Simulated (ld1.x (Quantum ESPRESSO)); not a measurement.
# Pseudopotential generation for La: ultrasoft, PBE, part 2 of 2

Do these settings give a usable potential? It is generated, then checked for transferability, scattering, ghosts and hardness.

ld1.x (Quantum ESPRESSO) 7.5; PBE, scalar-relativistic. Step numbers count through all parts.

## Step 3: Transferability test

La.test.in reads:

```
 &input
   title='La', zed=57., rel=1, dft='PBE', iswitch=2,
   config='[Xe] 4f0 5d1 6s2 6p0'
 /
 &test
   file_pseudo='La.UPF', nconf=8,
   configts(1)='4d10 4f0 5s2 5p6 5d1 6s2 6p0',
   configts(2)='4d10 4f0 5s2 5p6 5d1 6s1 6p0',
   configts(3)='4d10 4f0 5s2 5p6 5d1 6s0 6p0',
   configts(4)='4d10 4f0 5s2 5p6 5d0 6s0 6p0',
   configts(5)='4d10 4f0 5s2 5p6 5d1 6s1 6p1',
   configts(6)='4d10 4f0 5s2 5p6 5d1 6s0 6p2',
   configts(7)='4d10 4f0 5s2 5p5 5d1 6s2 6p0',
   configts(8)='4d10 4f0 5s2 5p6 5d1 6s0 6p1'
 /
```

The run is started by

```bash
$ ld1.x < La.test.in > La.test.out
```

La.test.out, the pseudopotential blocks, each with the warnings that came before it:

```text
     ---------------------- Testing the pseudopotential ----------------------

     La
     scalar relativistic calculation

     atomic number is 57.00   valence charge is 21.00
     dft =PBE   lsd =0 sic =0 latt =0  beta=0.20 tr2=1.0E-14
     mesh =1253 r(mesh) = 100.17801 xmin = -7.00 dx = 0.01250

     n l     nl             e AE (Ry)        e PS (Ry)    De AE-PS (Ry)
     3 2     4D   1(10.00)       -7.63273       -7.63263       -0.00010
     4 3     4F   1( 0.00)       -0.31936       -0.31928       -0.00008
     1 0     5S   1( 2.00)       -2.86085       -2.86079       -0.00006
     2 1     5P   1( 6.00)       -1.64638       -1.64633       -0.00005
     4 2     5D   1( 1.00)       -0.22713       -0.22707       -0.00006
     2 0     6S   1( 2.00)       -0.27043       -0.27042       -0.00001
     3 1     6P   1( 0.00)       -0.09935       -0.09936        0.00000

     eps = 5.7E-15  iter =  6

     Etot =  -16986.577802 Ry,   -8493.288901 Ha, -231114.164785 eV
     Etotps =  -411.191265 Ry,    -205.595632 Ha,   -5594.542162 eV

     Ekin =     106.784352 Ry,      53.392176 Ha,    1452.875125 eV
     Encl =    -787.408425 Ry,    -393.704212 Ha,  -10713.237388 eV
     Ehrt =     287.631998 Ry,     143.815999 Ha,    3913.432703 eV
     Ecxc =     -77.055988 Ry,     -38.527994 Ha,   -1048.400121 eV
     (Ecc =     -36.452683 Ry,     -18.226341 Ha,    -495.964018 eV)
     Epseu=      58.856797 Ry,      29.428399 Ha,     800.787519 eV

     ---------------------- End of pseudopotential test ----------------------

     ---------------------- Testing the pseudopotential ----------------------

     La
     scalar relativistic calculation

     atomic number is 57.00   valence charge is 21.00
     dft =PBE   lsd =0 sic =0 latt =0  beta=0.20 tr2=1.0E-14
     mesh =1253 r(mesh) = 100.17801 xmin = -7.00 dx = 0.01250

     n l     nl             e AE (Ry)        e PS (Ry)    De AE-PS (Ry)
     3 2     4D   1(10.00)       -8.06279       -8.06978        0.00700  !
     4 3     4F   1( 0.00)       -0.74720       -0.75210        0.00490
     1 0     5S   1( 2.00)       -3.28849       -3.29090        0.00241
     2 1     5P   1( 6.00)       -2.07272       -2.07489        0.00217
     4 2     5D   1( 1.00)       -0.62537       -0.62561        0.00023
     2 0     6S   1( 1.00)       -0.61322       -0.61349        0.00027
     3 1     6P   1( 0.00)       -0.39689       -0.38776       -0.00913  !

     eps = 2.4E-15  iter = 14

     Etot =  -16986.139335 Ry,   -8493.069668 Ha, -231108.199143 eV
     Etotps =  -410.752641 Ry,    -205.376321 Ha,   -5588.574388 eV
     dEtot_ae =       0.438467 Ry
     dEtot_ps =       0.438623 Ry,   Delta E=      -0.000157 Ry

     Ekin =     107.557254 Ry,      53.778627 Ha,    1463.390988 eV
     Encl =    -778.182368 Ry,    -389.091184 Ha,  -10587.710497 eV
     Ehrt =     278.831531 Ry,     139.415766 Ha,    3793.696250 eV
     Ecxc =     -76.762188 Ry,     -38.381094 Ha,   -1044.402768 eV
     (Ecc =     -36.452683 Ry,     -18.226341 Ha,    -495.964018 eV)
     Epseu=      57.803129 Ry,      28.901565 Ha,     786.451638 eV

     ---------------------- End of pseudopotential test ----------------------

     ---------------------- Testing the pseudopotential ----------------------

     La
     scalar relativistic calculation

     atomic number is 57.00   valence charge is 21.00
     dft =PBE   lsd =0 sic =0 latt =0  beta=0.20 tr2=1.0E-14
     mesh =1253 r(mesh) = 100.17801 xmin = -7.00 dx = 0.01250

     n l     nl             e AE (Ry)        e PS (Ry)    De AE-PS (Ry)
     3 2     4D   1(10.00)       -8.56757       -8.59750        0.02994  !
     4 3     4F   1( 0.00)       -1.24715       -1.26891        0.02176  !
     1 0     5S   1( 2.00)       -3.78679       -3.79868        0.01190  !
     2 1     5P   1( 6.00)       -2.56638       -2.57673        0.01034  !
     4 2     5D   1( 1.00)       -1.08028       -1.08377        0.00349
     2 0     6S   1( 0.00)       -0.99383       -0.99610        0.00226
     3 1     6P   1( 0.00)       -0.73101       -0.67149       -0.05953  !

     eps = 8.0E-15  iter = 12

     Etot =  -16985.339045 Ry,   -8492.669523 Ha, -231097.310637 eV
     Etotps =  -409.951212 Ry,    -204.975606 Ha,   -5577.670386 eV
     dEtot_ae =       1.238757 Ry
     dEtot_ps =       1.240053 Ry,   Delta E=      -0.001296 Ry

     Ekin =     108.331410 Ry,      54.165705 Ha,    1473.923924 eV
     Encl =    -767.001302 Ry,    -383.500651 Ha,  -10435.584333 eV
     Ehrt =     268.791699 Ry,     134.395849 Ha,    3657.097368 eV
     Ecxc =     -76.422187 Ry,     -38.211094 Ha,   -1039.776827 eV
     (Ecc =     -36.452683 Ry,     -18.226341 Ha,    -495.964018 eV)
     Epseu=      56.349168 Ry,      28.174584 Ha,     766.669483 eV

     ---------------------- End of pseudopotential test ----------------------

     Warning: n=2, l=1 expected 0 nodes, found 1
     ---------------------- Testing the pseudopotential ----------------------

     La
     scalar relativistic calculation

     atomic number is 57.00   valence charge is 21.00
     dft =PBE   lsd =0 sic =0 latt =0  beta=0.20 tr2=1.0E-14
     mesh =1253 r(mesh) = 100.17801 xmin = -7.00 dx = 0.01250

     n l     nl             e AE (Ry)        e PS (Ry)    De AE-PS (Ry)
     3 2     4D   1(10.00)       -9.34484       -9.45519        0.11035  !
     4 3     4F   1( 0.00)       -2.00708       -2.09320        0.08613  !
     1 0     5S   1( 2.00)       -4.53228       -4.58904        0.05676  !
     2 1     5P   1( 6.00)       -3.28855       -3.33441        0.04585  !
     4 2     5D   1( 0.00)       -1.71652       -1.75013        0.03361  !
     2 0     6S   1( 0.00)       -1.49344       -1.50784        0.01440  !
     3 1     6P   1( 0.00)       -1.16590       -0.97372       -0.19217  !

     eps = 3.8E-16  iter = 10

     Etot =  -16983.946252 Ry,   -8491.973126 Ha, -231078.360722 eV
     Etotps =  -408.542265 Ry,    -204.271133 Ha,   -5558.500686 eV
     dEtot_ae =       2.631550 Ry
     dEtot_ps =       2.649000 Ry,   Delta E=      -0.017450 Ry

     Ekin =      98.568381 Ry,      49.284190 Ha,    1341.091138 eV
     Encl =    -748.904776 Ry,    -374.452388 Ha,  -10189.368567 eV
     Ehrt =     253.530876 Ry,     126.765438 Ha,    3449.463295 eV
     Ecxc =     -75.678698 Ry,     -37.839349 Ha,   -1029.661139 eV
     (Ecc =     -36.452683 Ry,     -18.226341 Ha,    -495.964018 eV)
     Epseu=      63.941953 Ry,      31.970976 Ha,     869.974588 eV

     ---------------------- End of pseudopotential test ----------------------

     ---------------------- Testing the pseudopotential ----------------------

     La
     scalar relativistic calculation

     atomic number is 57.00   valence charge is 21.00
     dft =PBE   lsd =0 sic =0 latt =0  beta=0.20 tr2=1.0E-14
     mesh =1253 r(mesh) = 100.17801 xmin = -7.00 dx = 0.01250

     n l     nl             e AE (Ry)        e PS (Ry)    De AE-PS (Ry)
     3 2     4D   1(10.00)       -7.71499       -7.83269        0.11770  !
     4 3     4F   1( 0.00)       -0.40037       -0.48712        0.08675  !
     1 0     5S   1( 2.00)       -2.94238       -2.99322        0.05084  !
     2 1     5P   1( 6.00)       -1.72656       -1.77091        0.04435  !
     4 2     5D   1( 1.00)       -0.29108       -0.31188        0.02080  !
     2 0     6S   1( 1.00)       -0.31471       -0.32584        0.01113  !
     3 1     6P   1( 1.00)       -0.13640       -0.13373       -0.00268

     eps = 6.4E-15  iter = 17

     Etot =  -16986.403075 Ry,   -8493.201538 Ha, -231111.787503 eV
     Etotps =  -411.010541 Ry,    -205.505271 Ha,   -5592.083296 eV
     dEtot_ae =       0.174727 Ry
     dEtot_ps =       0.180723 Ry,   Delta E=      -0.005996 Ry

     Ekin =     110.049854 Ry,      55.024927 Ha,    1497.304540 eV
     Encl =    -782.840985 Ry,    -391.420492 Ha,  -10651.094205 eV
     Ehrt =     284.387993 Ry,     142.193997 Ha,    3869.295766 eV
     Ecxc =     -76.783721 Ry,     -38.391861 Ha,   -1044.695750 eV
     (Ecc =     -36.452683 Ry,     -18.226341 Ha,    -495.964018 eV)
     Epseu=      54.176318 Ry,      27.088159 Ha,     737.106353 eV

     ---------------------- End of pseudopotential test ----------------------

     Warning: n=4, l=3 expected 0 nodes, found 1
     ---------------------- Testing the pseudopotential ----------------------

     La
     scalar relativistic calculation

     atomic number is 57.00   valence charge is 21.00
     dft =PBE   lsd =0 sic =0 latt =0  beta=0.20 tr2=1.0E-14
     mesh =1253 r(mesh) = 100.17801 xmin = -7.00 dx = 0.01250

     n l     nl             e AE (Ry)        e PS (Ry)    De AE-PS (Ry)
     3 2     4D   1(10.00)       -7.79206       -8.06794        0.27588  !
     4 3     4F   1( 0.00)       -0.47602       -0.61882        0.14281  !
     1 0     5S   1( 2.00)       -3.01842       -3.17635        0.15794  !
     2 1     5P   1( 6.00)       -1.80091       -1.94191        0.14100  !
     4 2     5D   1( 1.00)       -0.34906       -0.43195        0.08289  !
     2 0     6S   1( 0.00)       -0.35240       -0.39597        0.04357  !
     3 1     6P   1( 2.00)       -0.16785       -0.17085        0.00300

     eps = 4.2E-15  iter = 19

     Etot =  -16986.221630 Ry,   -8493.110815 Ha, -231109.318815 eV
     Etotps =  -410.803079 Ry,    -205.401539 Ha,   -5589.260622 eV
     dEtot_ae =       0.356172 Ry
     dEtot_ps =       0.388186 Ry,   Delta E=      -0.032014 Ry

     Ekin =     112.804538 Ry,      56.402269 Ha,    1534.783931 eV
     Encl =    -777.685323 Ry,    -388.842662 Ha,  -10580.947854 eV
     Ehrt =     280.373550 Ry,     140.186775 Ha,    3814.676479 eV
     Ecxc =     -76.533201 Ry,     -38.266601 Ha,   -1041.287247 eV
     (Ecc =     -36.452683 Ry,     -18.226341 Ha,    -495.964018 eV)
     Epseu=      50.237357 Ry,      25.118679 Ha,     683.514069 eV

     ---------------------- End of pseudopotential test ----------------------

     ---------------------- Testing the pseudopotential ----------------------

     La
     scalar relativistic calculation

     atomic number is 57.00   valence charge is 21.00
     dft =PBE   lsd =0 sic =0 latt =0  beta=0.20 tr2=1.0E-14
     mesh =1253 r(mesh) = 100.17801 xmin = -7.00 dx = 0.01250

     n l     nl             e AE (Ry)        e PS (Ry)    De AE-PS (Ry)
     3 2     4D   1(10.00)       -8.43905       -8.54116        0.10210  !
     4 3     4F   1( 0.00)       -1.08828       -1.16581        0.07752  !
     1 0     5S   1( 2.00)       -3.58779       -3.63209        0.04430  !
     2 1     5P   1( 5.00)       -2.33905       -2.37516        0.03611  !
     4 2     5D   1( 1.00)       -0.80178       -0.81479        0.01301  !
     2 0     6S   1( 2.00)       -0.70962       -0.71335        0.00373
     3 1     6P   1( 0.00)       -0.46123       -0.38248       -0.07875  !

     eps = 9.3E-15  iter = 13

     Etot =  -16984.595436 Ry,   -8492.297718 Ha, -231087.193318 eV
     Etotps =  -409.188742 Ry,    -204.594371 Ha,   -5567.296460 eV
     dEtot_ae =       1.982366 Ry
     dEtot_ps =       2.002522 Ry,   Delta E=      -0.020156 Ry

     Ekin =     112.116559 Ry,      56.058280 Ha,    1525.423500 eV
     Encl =    -767.925000 Ry,    -383.962500 Ha,  -10448.151888 eV
     Ehrt =     271.277009 Ry,     135.638505 Ha,    3690.911739 eV
     Ecxc =     -76.146442 Ry,     -38.073221 Ha,   -1036.025128 eV
     (Ecc =     -36.452683 Ry,     -18.226341 Ha,    -495.964018 eV)
     Epseu=      51.489131 Ry,      25.744566 Ha,     700.545317 eV

     ---------------------- End of pseudopotential test ----------------------

     ---------------------- Testing the pseudopotential ----------------------

     La
     scalar relativistic calculation

     atomic number is 57.00   valence charge is 21.00
     dft =PBE   lsd =0 sic =0 latt =0  beta=0.20 tr2=1.0E-14
     mesh =1253 r(mesh) = 100.17801 xmin = -7.00 dx = 0.01250

     n l     nl             e AE (Ry)        e PS (Ry)    De AE-PS (Ry)
     3 2     4D   1(10.00)       -8.14175       -8.35379        0.21203  !
     4 3     4F   1( 0.00)       -0.82453       -0.99759        0.17306  !
     1 0     5S   1( 2.00)       -3.36611       -3.49295        0.12684  !
     2 1     5P   1( 6.00)       -2.14815       -2.26169        0.11355  !
     4 2     5D   1( 1.00)       -0.68517       -0.75377        0.06859  !
     2 0     6S   1( 0.00)       -0.65553       -0.69424        0.03871  !
     3 1     6P   1( 1.00)       -0.43720       -0.42748       -0.00972  !

     eps = 8.6E-15  iter = 24

     Etot =  -16985.921871 Ry,   -8492.960935 Ha, -231105.240383 eV
     Etotps =  -410.505315 Ry,    -205.252658 Ha,   -5585.209346 eV
     dEtot_ae =       0.655931 Ry
     dEtot_ps =       0.685949 Ry,   Delta E=      -0.030018 Ry

     Ekin =     111.500247 Ry,      55.750124 Ha,    1517.038145 eV
     Encl =    -771.844200 Ry,    -385.922100 Ha,  -10501.475325 eV
     Ehrt =     274.202043 Ry,     137.101021 Ha,    3730.708848 eV
     Ecxc =     -76.405395 Ry,     -38.202697 Ha,   -1039.548352 eV
     (Ecc =     -36.452683 Ry,     -18.226341 Ha,    -495.964018 eV)
     Epseu=      52.041989 Ry,      26.020995 Ha,     708.067337 eV

     ---------------------- End of pseudopotential test ----------------------
```

The tests as a table, with energies relative to 4d10 4f0 5s2 5p6 5d1 6s2 6p0. A star marks tests that logged a warning.

| valence configuration | charge | ΔE all-electron (eV) | error AE − PS (meV) |
| --- | --- | --- | --- |
| 4d10 4f0 5s2 5p6 5d1 6s1 6p0 | +1 | 5.966 | -2.1 |
| 4d10 4f0 5s2 5p6 5d1 6s0 6p0 | +2 | 16.854 | -18 |
| 4d10 4f0 5s2 5p6 5d0 6s0 6p0 * | +3 | 35.804 | -237 |
| 4d10 4f0 5s2 5p6 5d1 6s1 6p1 | 0 | 2.377 | -82 |
| 4d10 4f0 5s2 5p6 5d1 6s0 6p2 * | 0 | 4.846 | -436 |
| 4d10 4f0 5s2 5p5 5d1 6s2 6p0 | +1 | 26.971 | -274 |
| 4d10 4f0 5s2 5p6 5d1 6s0 6p1 | +1 | 8.924 | -408 |

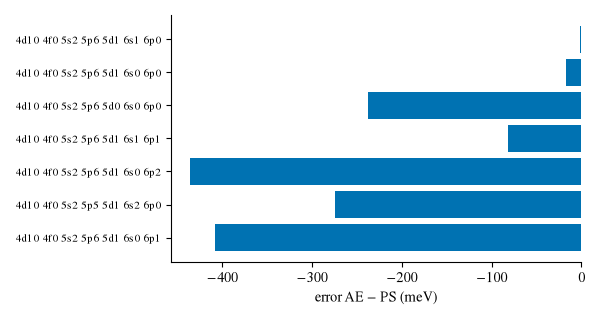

Error of the potential in each test configuration.

## Step 4: Scattering by logarithmic derivatives

Taken from the files of the generation run. The phase is arctan(r·u′/u) with u = r·R, unwrapped, with energies in Ry. A pole is an energy at which the radial function vanishes at the test radius. The pseudo phase is shifted by a multiple of π to meet the all-electron one at the reference energy. Levels narrower than the energy grid can be missing from the poles. n/a: a narrow level or a reset projector energy made the automatic matching unsafe. Left out: p, where the overlap operator is not positive , so their phases aren't trusted. The last column is the largest difference on the grid between −1 and +1 Ry.

| channel | radius (bohr) | reference (Ry) | poles AE | poles PS | window around the reference with phases within 0.05 rad (Ry) | largest difference near zero (rad) |
| --- | --- | --- | --- | --- | --- | --- |
| s | 3.77 | -0.27 | 1.05 | 1.05 | n/a | n/a |
| d | 3.77 | -0.23 | 0.10, 3.38 | 0.11, 3.35 | the whole range | 0.000 |
| f | 3.77 | -0.32 | -0.29, 2.02 | -0.29, 2.02 | below 3.4 | 0.002 |

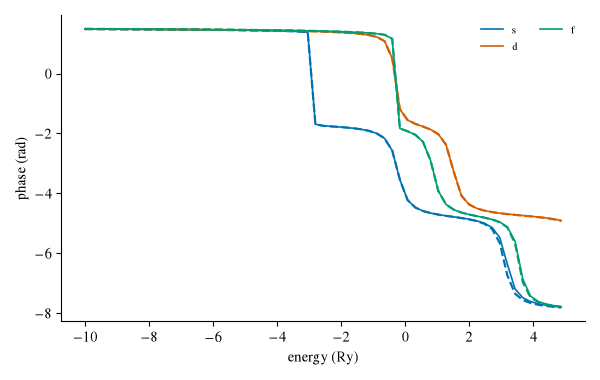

All-electron (solid) and pseudo (dashed) phases against energy.

## Step 5: Plane-wave convergence, by spherical Bessel functions

This step uses the generator's waves and projectors in a separate script. Basis: spherical Bessel functions vanishing at 20 bohr, q² up to the cutoff; potential fixed at the reference.

No cutoffs are read. The overlap operator is not positive in p (lowest eigenvalue -0.919), so the test is not defined there. Ghost test: ghost state, bound below the all-electron valence or empty levels of the same l: s at -344.4 eV (p not tested).

## Step 6: Outcome

What follows sums up all 2 parts.

```
                                                quantity                                                                       value
                                                 cutoffs                                                              not determined
                                            bound ghosts                                                             s at -344.38 eV
                            largest test error (AE − PS)  -436 meV, for 4d10 4f0 5s2 5p6 5d1 6s0 6p2 (one of 2 tests with a warning)
largest phase difference near zero energy, channels read                                                                   0.002 rad
         lowest eigenvalue of the overlap (Bessel basis)                                                                  -0.919 (p)
               density cutoff estimated by the generator                                                                      552 Ry
```

In words: It has a bound ghost (s), a state that the atom doesn't have, and that rules the file out. The overlap operator is not positive definite in p, so a plane-wave run would break down once the basis is large enough. The worst unpolarised test, 4d10 4f0 5s2 5p6 5d1 6s0 6p2, is off by 436 meV on 4.8 eV; by total energies transferability rates as poor. No cutoffs are read. Near zero energy the phases of the channels with partial waves that could be evaluated agree within 0.002 rad.

Time and hardware: the run behind this took 2.4 s on one thread (processor not recorded).
